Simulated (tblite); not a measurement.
Geometry relaxation of C$_{5}$H$_{9}$F$_{3}$OSi$_{2}$ (part 1 of 2)

System: C$_{5}$H$_{9}$F$_{3}$OSi$_{2}$, SMILES C#C[Si@H](C)O[Si@H](C)C(F)(F)F.
Method: GFN2-xTB geometry optimisation, gas phase (tblite 0.8.0).

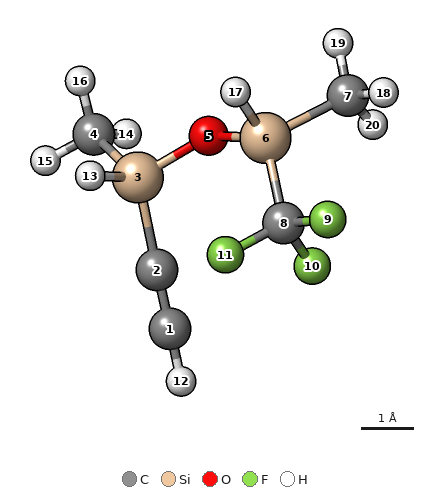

The starting structure (ball-and-stick view, seen at a tilt; atoms are numbered from 1 in the order of the input).

**Input**
```
{"job": {"xc": "GFN2-xTB", "basis": "xTB", "kind": "relax"}, "charge": 0, "multiplicity": 1}
C     -2.449300    -1.934700    -1.095500
C     -2.108400    -1.071500    -0.340100
Si    -1.516500     0.253100     0.864600
C     -2.723800     1.683300     0.886600
O      0.017600     0.759400     0.495200
Si     1.560900     0.113300     0.490900
C      2.685000     1.124600    -0.622000
C      1.695800    -1.669400     0.063100
F      2.974400    -2.120500     0.146400
F      1.267700    -1.914600    -1.204600
F      0.940000    -2.450600     0.882500
H     -2.769700    -2.698300    -1.770400
H     -1.475600    -0.328000     2.231500
H     -2.792100     2.151700    -0.089800
H     -3.727200     1.348100     1.184100
H     -2.408600     2.438000     1.626900
H      2.074600     0.337300     1.881900
H      3.716100     0.762000    -0.551900
H      2.665600     2.180000    -0.324900
H      2.368400     1.047400    -1.655200
```

The first line tells a small driver script what to run in tblite; the rest is the geometry in Å.

Machine: 1 CPU thread, shared host.

Command:
```bash
OMP_NUM_THREADS=1 python <driver script> task.json out
```

**Output**
```
step      E/eV     max force
  0   -1007.61225    4.017
  1   -1007.80571    3.157
  2   -1007.81329    3.988
  3   -1007.91854    0.523
  4   -1007.93937    0.409
  5   -1007.96645    0.363
  6   -1007.97525    0.254
  7   -1007.98689    0.190
  8   -1007.99368    0.244
  9   -1007.99877    0.167
 10   -1008.00145    0.114
 11   -1008.00373    0.105
 12   -1008.00615    0.139
 13   -1008.00910    0.132
 14   -1008.01204    0.134
 15   -1008.01466    0.115
 16   -1008.01704    0.112
 17   -1008.01935    0.118
 18   -1008.02138    0.123
 19   -1008.02310    0.092
 20   -1008.02458    0.081
 21   -1008.02599    0.088
 22   -1008.02757    0.114
 23   -1008.02957    0.119
 24   -1008.03212    0.133
 25   -1008.03501    0.152
 26   -1008.03756    0.125
 27   -1008.03941    0.096
 28   -1008.04092    0.096
 29   -1008.04246    0.102
 30   -1008.04404    0.111
 31   -1008.04541    0.085
 32   -1008.04645    0.067
 33   -1008.04733    0.080
 34   -1008.04820    0.082
 35   -1008.04902    0.084
 36   -1008.04975    0.062
 37   -1008.05054    0.075
 38   -1008.05159    0.092
 39   -1008.05291    0.103
 40   -1008.05431    0.099
 41   -1008.05566    0.086
 42   -1008.05713    0.090
 43   -1008.05895    0.102
 44   -1008.06089    0.105
 45   -1008.06231    0.070
 46   -1008.06311    0.063
 47   -1008.06378    0.066
 48   -1008.06468    0.079
 49   -1008.06562    0.077
 50   -1008.06628    0.046
 51   -1008.06671    0.053
 52   -1008.06718    0.057
 53   -1008.06782    0.067
 54   -1008.06859    0.074
 55   -1008.06923    0.057
 56   -1008.06971    0.049
 57   -1008.07012    0.051
 58   -1008.07073    0.080
 59   -1008.07130    0.076
 60   -1008.07188    0.051
 61   -1008.07234    0.048
 62   -1008.07277    0.043
 63   -1008.07314    0.048
 64   -1008.07343    0.065
 65   -1008.07364    0.104
 66   -1008.07388    0.047
 67   -1008.07419    0.044
 68   -1008.07465    0.050
 69   -1008.07500    0.049
 70   -1008.07543    0.047
 71   -1008.07580    0.041
 72   -1008.07608    0.032
 73   -1008.07608    0.032
 74   -1008.07616    0.029
 75   -1008.07630    0.146
 76   -1008.07646    0.076
 77   -1008.07656    0.042
 78   -1008.07668    0.019
 79   -1008.07674    0.023
 80   -1008.07682    0.025
 81   -1008.07691    0.025
 82   -1008.07701    0.025
 83   -1008.07708    0.022
 84   -1008.07714    0.020
 85   -1008.07721    0.021
 86   -1008.07729    0.020
 87   -1008.07736    0.017
 88   -1008.07741    0.018
 89   -1008.07744    0.016
 90   -1008.07748    0.012
 91   -1008.07753    0.014
 92   -1008.07757    0.016
 93   -1008.07761    0.018
 94   -1008.07765    0.015
 95   -1008.07769    0.016
 96   -1008.07773    0.018
 97   -1008.07777    0.014
 98   -1008.07780    0.014
 99   -1008.07785    0.015
100   -1008.07790    0.017
101   -1008.07794    0.018
102   -1008.07798    0.013
103   -1008.07801    0.012
104   -1008.07804    0.011
105   -1008.07806    0.010
106   -1008.07808    0.010
107   -1008.07810    0.010
108   -1008.07812    0.014
109   -1008.07814    0.013
110   -1008.07817    0.012
111   -1008.07819    0.014
112   -1008.07823    0.014
113   -1008.07826    0.016
114   -1008.07829    0.015
115   -1008.07832    0.012
116   -1008.07834    0.013
117   -1008.07837    0.014
118   -1008.07840    0.017
119   -1008.07843    0.016
120   -1008.07848    0.020
121   -1008.07853    0.020
122   -1008.07856    0.015
123   -1008.07859    0.012
124   -1008.07861    0.014
125   -1008.07864    0.022
126   -1008.07869    0.023
127   -1008.07873    0.016
128   -1008.07876    0.013
129   -1008.07878    0.013
130   -1008.07881    0.016
131   -1008.07884    0.016
132   -1008.07886    0.011
133   -1008.07888    0.009
134   -1008.07889    0.012
135   -1008.07892    0.018
136   -1008.07896    0.020
137   -1008.07901    0.013
138   -1008.07903    0.012
139   -1008.07905    0.019
140   -1008.07906    0.040
141   -1008.07908    0.014
142   -1008.07911    0.028
143   -1008.07915    0.027
144   -1008.07916    0.013
145   -1008.07918    0.011
146   -1008.07919    0.015
147   -1008.07919    0.013
148   -1008.07920    0.009
149   -1008.07921    0.009
150   -1008.07923    0.018
151   -1008.07924    0.016
152   -1008.07925    0.009
153   -1008.07926    0.008
154   -1008.07927    0.015
155   -1008.07929    0.014
156   -1008.07930    0.008
157   -1008.07931    0.008
158   -1008.07932    0.013
159   -1008.07934    0.013
160   -1008.07935    0.007
161   -1008.07936    0.007
162   -1008.07937    0.009
163   -1008.07938    0.010
164   -1008.07939    0.009
165   -1008.07939    0.005
166   -1008.07940    0.006
167   -1008.07940    0.009
168   -1008.07941    0.008
169   -1008.07942    0.008
170   -1008.07943    0.007
171   -1008.07944    0.011
172   -1008.07945    0.011
173   -1008.07946    0.012
174   -1008.07948    0.011
175   -1008.07949    0.011
176   -1008.07950    0.012
177   -1008.07951    0.008
178   -1008.07952    0.008
179   -1008.07953    0.015
180   -1008.07954    0.018
181   -1008.07955    0.014
182   -1008.07957    0.007
183   -1008.07958    0.007
184   -1008.07959    0.014
185   -1008.07959    0.014
186   -1008.07960    0.008
187   -1008.07961    0.008
188   -1008.07963    0.015
189   -1008.07964    0.023
190   -1008.07966    0.022
191   -1008.07968    0.012
192   -1008.07969    0.009
193   -1008.07971    0.018
194   -1008.07972    0.022
195   -1008.07974    0.018
196   -1008.07975    0.010
197   -1008.07977    0.009
198   -1008.07978    0.015
199   -1008.07980    0.015
200   -1008.07982    0.013
201   -1008.07984    0.010
202   -1008.07985    0.011
203   -1008.07986    0.008
204   -1008.07986    0.012
205   -1008.07986    0.010
206   -1008.07987    0.009
207   -1008.07987    0.006
208   -1008.07988    0.004
```

**Trajectory as extended XYZ (Å, eV, eV/Å), 12 frames, from step=0 to step=208**
```
20
Properties=species:S:1:pos:R:3:forces:R:3 step=0 energy=-1007.61225
C    -2.4493   -1.9347   -1.0955   -0.3360  -0.7950  -0.7250
C    -2.1084   -1.0715   -0.3401    0.5340   0.9320   0.7510
Si   -1.5165    0.2531    0.8646   -0.2060  -1.0670   0.1840
C    -2.7238    1.6833    0.8866   -0.2180   0.5680   0.3410
O     0.0176    0.7594    0.4952    1.2360  -1.0960  -0.1800
Si    1.5609    0.1133    0.4909   -0.9870   3.5550   1.5900
C     2.6850    1.1246   -0.6220    0.1570   0.1460  -0.0970
C     1.6958   -1.6694    0.0631   -0.2310  -1.7950  -0.4390
F     2.9744   -2.1205    0.1464   -0.5870  -0.0640  -0.0990
F     1.2677   -1.9146   -1.2046    0.2560  -0.2530   0.3930
F     0.9400   -2.4506    0.8825    0.4030  -0.0120  -0.3920
H    -2.7697   -2.6983   -1.7704    0.1700   0.3970   0.3600
H    -1.4756   -0.3280    2.2315    0.1150   0.0160  -0.2950
H    -2.7921    2.1517   -0.0898   -0.1110   0.1590   0.0650
H    -3.7272    1.3481    1.1841    0.4380   0.0700  -0.2010
H    -2.4086    2.4380    1.6269   -0.1690  -0.2310  -0.4410
H     2.0746    0.3373    1.8819   -0.3000  -0.4190  -0.4030
H     3.7161    0.7620   -0.5519   -0.2770   0.1580  -0.0500
H     2.6656    2.1800   -0.3249    0.0290  -0.4050  -0.1730
H     2.3684    1.0474   -1.6552    0.0860   0.1350  -0.1860
20
Properties=species:S:1:pos:R:3:forces:R:3 step=18 energy=-1008.02138
C    -2.4399   -1.9302   -1.0985   -0.0220  -0.0300  -0.0290
C    -2.1033   -1.0839   -0.3138    0.0370   0.0110   0.0070
Si   -1.5437    0.1748    0.9208    0.0500  -0.0360  -0.0060
C    -2.6724    1.6953    0.8738    0.0170  -0.0050  -0.0220
O     0.0048    0.6239    0.5055    0.0190  -0.0070   0.0040
Si    1.5634    0.2377    0.5781    0.0460   0.0200   0.0170
C     2.6609    1.1786   -0.6445   -0.0870  -0.0500   0.0510
C     1.6795   -1.6457    0.0731   -0.0190   0.0490   0.0070
F     2.9333   -2.1470    0.1443   -0.0040   0.0230  -0.0150
F     1.2584   -1.8944   -1.1842   -0.0050  -0.0220   0.0000
F     0.9317   -2.4310    0.8797   -0.0260  -0.0120  -0.0180
H    -2.7415   -2.6694   -1.7847    0.0130   0.0140  -0.0030
H    -1.4447   -0.4189    2.2529   -0.0110  -0.0200   0.0440
H    -2.7210    2.1465   -0.1120    0.0310   0.0200  -0.0400
H    -3.6796    1.3917    1.1413   -0.0280  -0.0010  -0.0050
H    -2.3689    2.4634    1.5774    0.0660   0.0180   0.0100
H     1.9937    0.2302    1.9755    0.0260   0.0500  -0.0110
H     3.6784    0.7927   -0.5879   -0.1050   0.0460  -0.0440
H     2.6989    2.2440   -0.4298   -0.0460  -0.0940  -0.0040
H     2.3071    1.0524   -1.6675    0.0480   0.0270   0.0570
20
Properties=species:S:1:pos:R:3:forces:R:3 step=37 energy=-1008.05054
C    -2.4045   -1.9433   -1.1304   -0.0090   0.0260   0.0290
C    -2.0678   -1.1409   -0.3003   -0.0040  -0.0010  -0.0250
Si   -1.5468    0.0989    0.9691    0.0040   0.0430   0.0100
C    -2.5624    1.6899    0.8336   -0.0280   0.0530  -0.0070
O     0.0022    0.5875    0.6286    0.0440  -0.0580   0.0170
Si    1.5648    0.2302    0.6469    0.0220  -0.0210  -0.0040
C     2.5424    1.1984   -0.6434    0.0060  -0.0070  -0.0150
C     1.6544   -1.6440    0.1027    0.0030   0.0370  -0.0080
F     2.9020   -2.1645    0.1450   -0.0530  -0.0050   0.0030
F     1.2254   -1.8259   -1.1655    0.0250  -0.0310   0.0250
F     0.8907   -2.4554    0.8691    0.0530   0.0410  -0.0160
H    -2.7067   -2.6461   -1.8524    0.0230  -0.0180  -0.0150
H    -1.5026   -0.4980    2.3033   -0.0330  -0.0110   0.0100
H    -2.5204    2.1022   -0.1703   -0.0060   0.0030  -0.0390
H    -3.6051    1.5087    1.0707   -0.0210  -0.0200   0.0050
H    -2.1962    2.4547    1.5122    0.0090   0.0010   0.0300
H     2.0669    0.2770    2.0171    0.0150  -0.0290  -0.0030
H     3.5761    0.8656   -0.6568    0.0190   0.0000   0.0000
H     2.5435    2.2639   -0.4375   -0.0360  -0.0090   0.0190
H     2.1388    1.0518   -1.6422   -0.0310   0.0050  -0.0160
20
Properties=species:S:1:pos:R:3:forces:R:3 step=56 energy=-1008.06971
C    -2.3273   -1.9185   -1.1585   -0.0030   0.0100   0.0150
C    -2.0333   -1.1107   -0.3174    0.0260  -0.0030   0.0130
Si   -1.5639    0.0876    1.0132    0.0020   0.0120   0.0130
C    -2.4681    1.7364    0.7846   -0.0150   0.0110   0.0050
O     0.0432    0.4623    0.8773   -0.0100  -0.0180  -0.0070
Si    1.6084    0.1705    0.6999   -0.0230  -0.0180   0.0000
C     2.3840    1.2288   -0.6563   -0.0140   0.0090  -0.0080
C     1.6826   -1.6898    0.1109    0.0050  -0.0010   0.0360
F     2.9192   -2.2336    0.1509    0.0090   0.0210  -0.0280
F     1.2417   -1.8765   -1.1522    0.0250   0.0150   0.0370
F     0.9154   -2.4834    0.8907   -0.0090  -0.0220  -0.0140
H    -2.5886   -2.6245   -1.8937    0.0160   0.0090  -0.0130
H    -1.7231   -0.5203    2.3346    0.0190   0.0060   0.0010
H    -2.3688    2.1134   -0.2295    0.0020   0.0070  -0.0130
H    -3.5266    1.6147    0.9878   -0.0380   0.0180  -0.0080
H    -2.0865    2.4988    1.4581    0.0050  -0.0070   0.0040
H     2.2483    0.2049    2.0120   -0.0110  -0.0230  -0.0220
H     3.4388    0.9981   -0.7697    0.0150   0.0050  -0.0230
H     2.2989    2.2860   -0.4268    0.0060   0.0100   0.0400
H     1.9007    1.0665   -1.6165   -0.0070  -0.0410  -0.0260
```

The GFN2-xTB geometry optimisation behind this (20 atoms in its input) took 3.4 s of wall time on one thread of Arm Neoverse N1. The machine was shared with other jobs, which can slow a run.
